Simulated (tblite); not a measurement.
## Si₄H₈O₄: geometry relaxation (part 1 of 2)

Si₄H₈O₄, SMILES [SiH3]O[SiH]1O[SiH2]O[SiH2]O1, computed with GFN2-xTB geometry optimisation, gas phase (tblite 0.8.0).

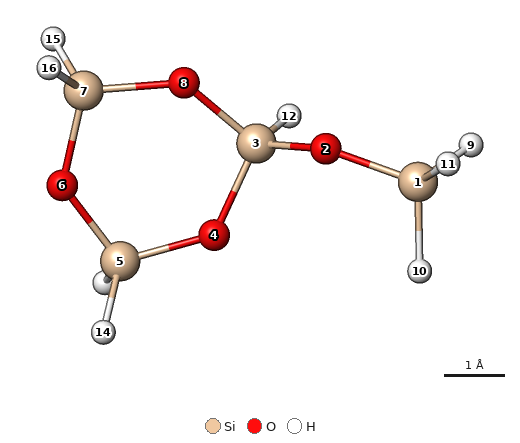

Fig. 1: The structure as given in the input (ball-and-stick view, seen at a tilt; atoms are numbered from 1 in the order of the input). Bond lengths as drawn: H–Si 1.45 to 1.51 Å and O–Si 1.63 to 1.70 Å.

Input file:
```
{"job": {"kind": "relax", "xc": "GFN2-xTB", "basis": "xTB"}, "charge": 0, "multiplicity": 1}
Si    -3.338856    -0.049471     0.377818
O     -1.745595     0.315212     0.573719
Si    -0.284527    -0.405783     0.455939
O      0.133043    -0.589740    -1.183249
Si     1.554134    -0.329348    -1.958205
O      2.559290     0.544743    -0.971894
Si     2.442268     0.941050     0.633116
O      0.890151     0.523493     1.139199
H     -3.707196    -1.212718     1.237684
H     -3.592181    -0.456874    -1.054572
H     -4.169163     1.087254     0.714660
H     -0.285609    -1.732110     1.100026
H      2.172113    -1.630202    -2.289937
H      1.296155     0.436815    -3.225393
H      3.430306     0.193025     1.414735
H      2.634283     2.402452     0.800431
```

The first line tells a small driver script what to run in tblite; the rest is the geometry in Å.

Hardware: 1 CPU thread, shared host.

Launch command:
```bash
OMP_NUM_THREADS=1 python <driver script> task.json out
```

The program's output:
```
step      E/eV     max force
  0    -754.01941    1.335
  1    -754.13230    0.734
  2    -754.23472    0.793
  3    -754.26391    0.461
  4    -754.30439    0.402
  5    -754.31925    0.401
  6    -754.37227    0.586
  7    -754.40162    0.469
  8    -754.41809    0.262
  9    -754.42484    0.236
 10    -754.43243    0.266
 11    -754.43709    0.244
 12    -754.43994    0.132
 13    -754.44150    0.102
 14    -754.44308    0.099
 15    -754.44525    0.165
 16    -754.44735    0.156
 17    -754.44860    0.085
 18    -754.44928    0.062
 19    -754.44986    0.061
 20    -754.45048    0.084
 21    -754.45117    0.087
 22    -754.45185    0.075
 23    -754.45242    0.061
 24    -754.45279    0.049
 25    -754.45304    0.043
 26    -754.45327    0.045
 27    -754.45359    0.054
 28    -754.45401    0.070
 29    -754.45447    0.062
 30    -754.45486    0.041
 31    -754.45518    0.045
 32    -754.45552    0.051
 33    -754.45605    0.078
 34    -754.45685    0.096
 35    -754.45779    0.078
 36    -754.45849    0.060
 37    -754.45892    0.048
 38    -754.45921    0.041
 39    -754.45953    0.051
 40    -754.46002    0.055
 41    -754.46057    0.064
 42    -754.46092    0.042
 43    -754.46106    0.024
 44    -754.46116    0.032
 45    -754.46132    0.036
 46    -754.46155    0.054
 47    -754.46178    0.050
 48    -754.46192    0.025
 49    -754.46198    0.023
 50    -754.46204    0.024
 51    -754.46213    0.032
 52    -754.46226    0.033
 53    -754.46239    0.025
 54    -754.46249    0.024
 55    -754.46258    0.022
 56    -754.46268    0.029
 57    -754.46281    0.029
 58    -754.46302    0.035
 59    -754.46332    0.037
 60    -754.46365    0.041
 61    -754.46391    0.040
 62    -754.46409    0.034
 63    -754.46427    0.032
 64    -754.46455    0.035
 65    -754.46499    0.056
 66    -754.46544    0.059
 67    -754.46575    0.051
 68    -754.46596    0.068
 69    -754.46620    0.054
 70    -754.46655    0.048
 71    -754.46716    0.048
 72    -754.46746    0.034
 73    -754.46763    0.035
 74    -754.46776    0.027
 75    -754.46789    0.029
 76    -754.46799    0.022
 77    -754.46805    0.020
 78    -754.46808    0.022
 79    -754.46814    0.022
 80    -754.46828    0.035
 81    -754.46837    0.032
 82    -754.46842    0.018
 83    -754.46845    0.012
 84    -754.46849    0.014
 85    -754.46853    0.019
 86    -754.46860    0.026
 87    -754.46869    0.030
 88    -754.46878    0.026
 89    -754.46888    0.022
 90    -754.46899    0.027
 91    -754.46913    0.034
 92    -754.46933    0.038
 93    -754.46961    0.047
 94    -754.46975    0.093
 95    -754.46494    0.355
 96    -754.47030    0.038
 97    -754.47052    0.039
 98    -754.47140    0.095
 99    -754.46696    0.415
100    -754.47202    0.053
101    -754.47240    0.043
102    -754.47104    0.327
103    -754.47343    0.032
104    -754.47394    0.048
105    -754.47217    0.304
106    -754.47471    0.058
107    -754.47511    0.067
108    -754.47452    0.269
109    -754.47626    0.070
110    -754.47682    0.073
111    -754.47756    0.255
112    -754.47938    0.051
113    -754.48023    0.052
114    -754.48157    0.163
115    -754.48254    0.060
116    -754.48327    0.057
117    -754.48475    0.134
118    -754.48592    0.065
119    -754.48687    0.068
120    -754.48926    0.108
121    -754.49044    0.096
122    -754.49232    0.097
123    -754.49460    0.114
124    -754.49562    0.101
125    -754.49646    0.105
126    -754.49709    0.105
127    -754.49777    0.091
128    -754.49898    0.106
129    -754.50031    0.117
130    -754.50116    0.061
131    -754.50159    0.103
132    -754.50205    0.075
133    -754.50284    0.054
134    -754.50350    0.061
135    -754.50423    0.067
136    -754.50458    0.041
137    -754.50485    0.036
138    -754.50500    0.032
139    -754.50519    0.034
140    -754.50532    0.023
141    -754.50541    0.023
142    -754.50546    0.017
143    -754.50551    0.018
144    -754.50556    0.014
145    -754.50560    0.012
146    -754.50563    0.012
147    -754.50565    0.009
148    -754.50567    0.013
149    -754.50570    0.017
150    -754.50572    0.017
151    -754.50574    0.014
152    -754.50575    0.010
153    -754.50578    0.011
154    -754.50580    0.012
155    -754.50582    0.011
156    -754.50584    0.008
157    -754.50586    0.009
158    -754.50588    0.012
159    -754.50591    0.012
160    -754.50594    0.011
161    -754.50597    0.011
162    -754.50601    0.013
163    -754.50606    0.016
164    -754.50610    0.016
165    -754.50614    0.011
166    -754.50616    0.010
167    -754.50618    0.010
168    -754.50620    0.014
169    -754.50624    0.014
170    -754.50627    0.011
171    -754.50631    0.015
172    -754.50635    0.016
173    -754.50640    0.019
174    -754.50642    0.015
175    -754.50644    0.009
176    -754.50646    0.009
177    -754.50647    0.009
178    -754.50648    0.009
179    -754.50649    0.007
```

Trajectory as extended XYZ (Å, eV, eV/Å), 27 frames, from step=0 to step=179:
```
16
Properties=species:S:1:pos:R:3:forces:R:3 step=0 energy=-754.01941
Si   -3.3389   -0.0495    0.3778    0.1130  -0.8660  -0.6250
O    -1.7456    0.3152    0.5737    0.2500  -0.4330  -0.0880
Si   -0.2845   -0.4058    0.4559    0.6060   0.3160  -1.0190
O     0.1330   -0.5897   -1.1832    0.0810   0.2560   1.3080
Si    1.5541   -0.3293   -1.9582   -0.1460   0.2440  -0.2160
O     2.5593    0.5447   -0.9719   -0.5200  -0.2300   0.5640
Si    2.4423    0.9411    0.6331   -0.8840  -0.0530  -0.3800
O     0.8902    0.5235    1.1392    0.4160  -0.1340  -0.6710
H    -3.7072   -1.2127    1.2377    0.2630   0.3750  -0.1900
H    -3.5922   -0.4569   -1.0546    0.2220   0.2290   0.6650
H    -4.1692    1.0873    0.7147    0.1840   0.3350   0.1300
H    -0.2856   -1.7321    1.1000    0.0290   0.4580  -0.2620
H     2.1721   -1.6302   -2.2899   -0.1030   0.2930   0.3360
H     1.2962    0.4368   -3.2254    0.0510  -0.1720   0.8370
H     3.4303    0.1930    1.4147   -0.2610  -0.1220  -0.1750
H     2.6343    2.4025    0.8004   -0.3010  -0.4960  -0.2140
16
Properties=species:S:1:pos:R:3:forces:R:3 step=7 energy=-754.40162
Si   -3.2952   -0.0820    0.3513   -0.0070  -0.3940  -0.2530
O    -1.7170    0.2435    0.5229    0.0840   0.3050   0.0640
Si   -0.2471   -0.3774    0.3972    0.0310  -0.0850   0.0390
O     0.1237   -0.5797   -1.1662    0.0430   0.0390   0.0180
Si    1.5387   -0.3290   -1.9240   -0.0740   0.1280  -0.0870
O     2.5281    0.5065   -0.9437   -0.0230  -0.0830  -0.0750
Si    2.3674    0.9141    0.6161   -0.1930   0.1650   0.0690
O     0.8595    0.5577    1.1226   -0.0350   0.0190  -0.1750
H    -3.6317   -1.1929    1.2424    0.0430  -0.0200  -0.0020
H    -3.5386   -0.4437   -1.0481    0.0030  -0.0030   0.0630
H    -4.0002    1.1180    0.7289   -0.0360   0.3670   0.1130
H    -0.2413   -1.6617    1.0490    0.1200  -0.2810   0.0990
H     2.1580   -1.6121   -2.1702    0.0660  -0.1900   0.0250
H     1.2511    0.5037   -3.0750   -0.0330   0.0940  -0.0170
H     3.3253    0.1228    1.3500    0.0760  -0.2190   0.1570
H     2.5081    2.3500    0.7108   -0.0630   0.1570  -0.0370
16
Properties=species:S:1:pos:R:3:forces:R:3 step=14 energy=-754.44308
Si   -3.2756   -0.0848    0.3390    0.0270  -0.0750  -0.0530
O    -1.7012    0.2746    0.5221    0.0460  -0.0120   0.0400
Si   -0.2534   -0.4024    0.3989    0.0580  -0.0030  -0.0020
O     0.1201   -0.5815   -1.1658   -0.0410  -0.0740  -0.0420
Si    1.5320   -0.3275   -1.9286   -0.0380   0.0410   0.0200
O     2.5221    0.4879   -0.9343    0.0510  -0.0020  -0.0450
Si    2.3466    0.9232    0.6195   -0.0740   0.0280  -0.0240
O     0.8319    0.5740    1.0939   -0.0160   0.0130   0.0570
H    -3.5971   -1.1973    1.2382    0.0290   0.0280  -0.0470
H    -3.5279   -0.4530   -1.0562    0.0030   0.0060   0.0660
H    -3.9280    1.1524    0.7376   -0.0290   0.0940   0.0130
H    -0.1966   -1.6981    1.0493    0.0130  -0.0260  -0.0080
H     2.1528   -1.6266   -2.1352   -0.0150  -0.0100  -0.0600
H     1.2296    0.5469   -3.0486    0.0130  -0.0270  -0.0070
H     3.2764    0.0808    1.3554   -0.0290   0.0200   0.0780
H     2.4569    2.3692    0.6787    0.0030   0.0000   0.0130
16
Properties=species:S:1:pos:R:3:forces:R:3 step=21 energy=-754.45117
Si   -3.2594   -0.0721    0.3391   -0.0400   0.0010   0.0080
O    -1.6831    0.2701    0.5395   -0.0440  -0.0210  -0.0130
Si   -0.2431   -0.4184    0.4000   -0.0190   0.0090   0.0090
O     0.1164   -0.6069   -1.1680   -0.0120  -0.0070   0.0070
Si    1.5231   -0.3283   -1.9303    0.0100  -0.0030  -0.0070
O     2.5187    0.4813   -0.9346    0.0020  -0.0010   0.0310
Si    2.3319    0.9298    0.6158    0.0150   0.0080   0.0290
O     0.8209    0.5777    1.0955    0.0100   0.0010  -0.0020
H    -3.5785   -1.1954    1.2249    0.0010   0.0460  -0.0090
H    -3.5247   -0.4542   -1.0497    0.0290   0.0420   0.0390
H    -3.9094    1.1779    0.7337    0.0550  -0.0610  -0.0270
H    -0.1761   -1.7173    1.0427    0.0110  -0.0160   0.0030
H     2.1386   -1.6241   -2.1638    0.0190  -0.0290  -0.0370
H     1.2282    0.5455   -3.0503   -0.0210   0.0190  -0.0160
H     3.2389    0.0961    1.3927   -0.0070   0.0300   0.0030
H     2.4463    2.3761    0.6769   -0.0100  -0.0180  -0.0170
16
Properties=species:S:1:pos:R:3:forces:R:3 step=28 energy=-754.45401
Si   -3.2588   -0.0745    0.3401   -0.0160   0.0640   0.0210
O    -1.6828    0.2572    0.5419    0.0150  -0.0090   0.0060
Si   -0.2428   -0.4276    0.4017    0.0290  -0.0110  -0.0090
O     0.1190   -0.6183   -1.1660    0.0030  -0.0090  -0.0010
Si    1.5225   -0.3316   -1.9332    0.0120  -0.0070  -0.0070
O     2.5162    0.4681   -0.9257    0.0010  -0.0180   0.0270
Si    2.3242    0.9325    0.6209    0.0290  -0.0050   0.0010
O     0.8133    0.5766    1.0977    0.0250   0.0040  -0.0020
H    -3.5829   -1.1863    1.2316   -0.0270  -0.0170   0.0100
H    -3.5126   -0.4357   -1.0504   -0.0110  -0.0220  -0.0460
H    -3.8891    1.1839    0.7269   -0.0030  -0.0070   0.0040
H    -0.1635   -1.7278    1.0413   -0.0040  -0.0070   0.0080
H     2.1396   -1.6244   -2.1974   -0.0060   0.0330   0.0040
H     1.2172    0.5490   -3.0483   -0.0050   0.0060   0.0260
H     3.2321    0.1164    1.4176   -0.0210   0.0330  -0.0300
H     2.4370    2.3803    0.6655   -0.0200  -0.0270  -0.0160
16
Properties=species:S:1:pos:R:3:forces:R:3 step=35 energy=-754.45779
Si   -3.2602   -0.0620    0.3357    0.0330   0.0090   0.0160
O    -1.6749    0.2197    0.5499   -0.0020  -0.0190   0.0010
Si   -0.2290   -0.4551    0.4078   -0.0400  -0.0280   0.0020
O     0.1286   -0.6501   -1.1617    0.0280   0.0080   0.0440
Si    1.5237   -0.3317   -1.9329   -0.0170  -0.0300  -0.0080
O     2.5340    0.4140   -0.9014    0.0120   0.0230  -0.0640
Si    2.3209    0.9378    0.6212   -0.0270  -0.0250  -0.0250
O     0.8149    0.5671    1.0972   -0.0460  -0.0390   0.0080
H    -3.6274   -1.1596    1.2315   -0.0110  -0.0070  -0.0230
H    -3.5025   -0.4187   -1.0611   -0.0190   0.0000   0.0150
H    -3.8666    1.2064    0.7288    0.0100   0.0050  -0.0200
H    -0.1423   -1.7548    1.0522    0.0020   0.0460  -0.0140
H     2.1503   -1.6058   -2.2505   -0.0090   0.0040   0.0000
H     1.1896    0.5799   -3.0158    0.0210   0.0140   0.0400
H     3.2342    0.1659    1.4433    0.0630  -0.0230   0.0390
H     2.3953    2.3849    0.6198    0.0020   0.0620  -0.0120
16
Properties=species:S:1:pos:R:3:forces:R:3 step=42 energy=-754.46092
Si   -3.2630   -0.0512    0.3356    0.0090  -0.0370  -0.0170
O    -1.6730    0.1887    0.5604   -0.0010  -0.0110  -0.0060
Si   -0.2252   -0.4804    0.4165    0.0060   0.0000   0.0150
O     0.1438   -0.6797   -1.1484   -0.0060  -0.0160  -0.0070
Si    1.5262   -0.3374   -1.9307   -0.0040   0.0200   0.0110
O     2.5490    0.3918   -0.8992   -0.0090  -0.0040   0.0180
Si    2.3174    0.9366    0.6144    0.0040   0.0260   0.0060
O     0.8186    0.5453    1.1004    0.0190  -0.0090   0.0060
H    -3.6708   -1.1456    1.2182    0.0060   0.0090  -0.0030
H    -3.5086   -0.4057   -1.0613   -0.0080   0.0110   0.0030
H    -3.8421    1.2314    0.7185    0.0040   0.0230  -0.0020
H    -0.1273   -1.7733    1.0656   -0.0150  -0.0150   0.0120
H     2.1539   -1.5976   -2.2920   -0.0090  -0.0080   0.0040
H     1.1794    0.6170   -2.9697    0.0010   0.0070  -0.0250
H     3.2512    0.2098    1.4605    0.0020   0.0010  -0.0210
H     2.3592    2.3881    0.5753    0.0000   0.0040   0.0050
16
Properties=species:S:1:pos:R:3:forces:R:3 step=49 energy=-754.46198
Si   -3.2622   -0.0514    0.3320    0.0030   0.0020  -0.0090
O    -1.6706    0.1728    0.5605    0.0000   0.0000  -0.0040
Si   -0.2206   -0.4931    0.4235    0.0010  -0.0040   0.0060
O     0.1479   -0.6950   -1.1416   -0.0010   0.0100  -0.0020
Si    1.5231   -0.3341   -1.9283    0.0020  -0.0010  -0.0020
O     2.5481    0.3887   -0.8951   -0.0060   0.0090  -0.0050
Si    2.3168    0.9437    0.6149    0.0000  -0.0050  -0.0030
O     0.8256    0.5309    1.1078   -0.0010   0.0020   0.0020
H    -3.6816   -1.1417    1.2143    0.0050   0.0140  -0.0050
H    -3.5177   -0.3965   -1.0654    0.0050  -0.0030  -0.0030
H    -3.8246    1.2419    0.7081    0.0020   0.0030   0.0070
H    -0.1316   -1.7845    1.0767    0.0020  -0.0120   0.0070
H     2.1453   -1.5941   -2.3003    0.0050   0.0000   0.0000
H     1.1799    0.6286   -2.9627   -0.0120  -0.0100   0.0010
H     3.2626    0.2255    1.4544    0.0070   0.0110  -0.0040
H     2.3483    2.3960    0.5652   -0.0120  -0.0160   0.0130
16
Properties=species:S:1:pos:R:3:forces:R:3 step=56 energy=-754.46268
Si   -3.2588   -0.0459    0.3232   -0.0090   0.0250   0.0120
O    -1.6662    0.1594    0.5585   -0.0020   0.0100   0.0080
Si   -0.2163   -0.5079    0.4320   -0.0010   0.0030  -0.0150
O     0.1500   -0.7017   -1.1348    0.0080  -0.0170  -0.0020
Si    1.5197   -0.3339   -1.9275    0.0000  -0.0040  -0.0090
O     2.5444    0.3931   -0.8967   -0.0040   0.0030  -0.0020
Si    2.3140    0.9445    0.6147    0.0050   0.0010  -0.0010
O     0.8298    0.5171    1.1159    0.0070  -0.0160   0.0080
H    -3.6870   -1.1286    1.2088   -0.0100  -0.0090   0.0020
H    -3.5194   -0.3910   -1.0734    0.0120   0.0040   0.0000
H    -3.8086    1.2526    0.7045    0.0070  -0.0110  -0.0110
H    -0.1316   -1.7990    1.0883    0.0090   0.0100  -0.0110
H     2.1442   -1.5913   -2.3072    0.0030   0.0140   0.0100
H     1.1676    0.6293   -2.9593   -0.0100  -0.0160   0.0080
H     3.2783    0.2450    1.4485   -0.0030  -0.0070  -0.0020
H     2.3284    2.3962    0.5686   -0.0120   0.0100   0.0050
16
Properties=species:S:1:pos:R:3:forces:R:3 step=63 energy=-754.46427
Si   -3.2482   -0.0261    0.3107    0.0140   0.0100   0.0080
O    -1.6530    0.1358    0.5643    0.0260  -0.0070   0.0090
Si   -0.2073   -0.5434    0.4443    0.0110  -0.0180   0.0090
O     0.1603   -0.7447   -1.1211   -0.0100   0.0040   0.0200
Si    1.5107   -0.3352   -1.9251   -0.0080  -0.0060   0.0060
O     2.5305    0.4072   -0.9006   -0.0020   0.0220  -0.0100
Si    2.3055    0.9512    0.6147   -0.0130  -0.0040   0.0060
O     0.8491    0.4629    1.1404   -0.0140   0.0080  -0.0130
H    -3.7128   -1.0968    1.1921   -0.0140  -0.0090   0.0070
H    -3.5043   -0.3671   -1.0881    0.0130   0.0100   0.0040
H    -3.7616    1.2881    0.6859   -0.0110   0.0000  -0.0100
H    -0.1166   -1.8317    1.1031   -0.0260  -0.0100  -0.0100
H     2.1542   -1.5757   -2.3212    0.0300  -0.0110   0.0000
H     1.1164    0.6208   -2.9466    0.0000   0.0120  -0.0080
H     3.3088    0.2894    1.4327   -0.0020  -0.0090  -0.0060
H     2.2570    2.4031    0.5787    0.0060   0.0060  -0.0120
16
Properties=species:S:1:pos:R:3:forces:R:3 step=70 energy=-754.46655
Si   -3.2273   -0.0060    0.3061   -0.0040  -0.0470  -0.0100
O    -1.6325    0.1249    0.5803   -0.0270  -0.0140   0.0180
Si   -0.1980   -0.5787    0.4602   -0.0220   0.0120   0.0020
O     0.1676   -0.7794   -1.1050    0.0100  -0.0100  -0.0130
Si    1.4987   -0.3381   -1.9238    0.0030   0.0000  -0.0020
O     2.4965    0.4606   -0.9201    0.0090   0.0010  -0.0040
Si    2.2927    0.9591    0.6134    0.0070   0.0100  -0.0010
O     0.8651    0.4155    1.1617    0.0030  -0.0020   0.0070
H    -3.7283   -1.0722    1.1774    0.0100   0.0340  -0.0120
H    -3.4719   -0.3397   -1.0967    0.0160  -0.0020  -0.0010
H    -3.7293    1.3170    0.6601   -0.0020   0.0230   0.0210
H    -0.1307   -1.8724    1.1073   -0.0070  -0.0210   0.0120
H     2.1858   -1.5628   -2.3039    0.0010   0.0210   0.0050
H     1.0675    0.5939   -2.9532    0.0030  -0.0050  -0.0070
H     3.3321    0.3062    1.3944   -0.0150   0.0040  -0.0090
H     2.2005    2.4098    0.6058    0.0150  -0.0030  -0.0070
```

The GFN2-xTB geometry optimisation behind this (16 atoms in its input) needed 4.4 s of wall time on one thread of Arm Neoverse V2. The machine was shared with other jobs, which can slow a run.
